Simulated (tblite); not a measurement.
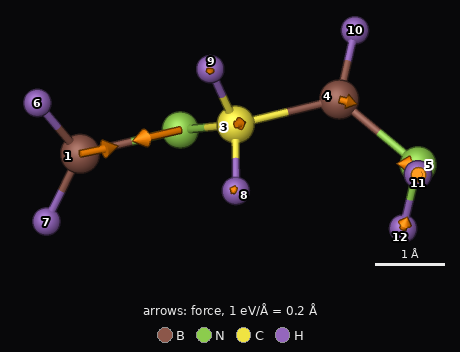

Starting geometry of CH7B2N2 (multiplicity 2) with the computed forces as orange arrows. A ball-and-stick model, seen face on.

The calculation used GFN2-xTB geometry optimisation, gas phase in tblite. 

Is this structure relaxed? If not, where do the atoms go?

It isn't relaxed: the largest force vector, on an N atom, is 4.31 eV/Å. The final displacements have little in common with the starting forces (cosine between the two patterns 0.28). The largest moves after the best rigid fit, 1.52 Å, are those of H atoms. By element the largest moves are H 1.52 Å, N 1.22 Å, C 0.83 Å, B 0.48 Å. Near-neighbour distances that change, for instance: B–N 1.538 → 1.318 Å, B–N 1.523 → 1.377 Å, C–N 1.440 → 1.382 Å, H–N 1.054 → 1.007 Å. Among the angles between lasting bonds that change: B–N–C 110.3° → 161.0°, B–N–H 106.7° → 123.2°, B–N–H 108.0° → 124.0°. Groups turn about B–N by about 120°, B–C by about 30°. Over 141 geometry steps the energy falls by 59.9 kcal/mol.

Timing: the GFN2-xTB geometry optimisation behind this (12 atoms in its input) took 0.55 s (wall time) on one thread of Arm Neoverse V1, with a peak memory of 0.18 GiB. The host was shared with other jobs.
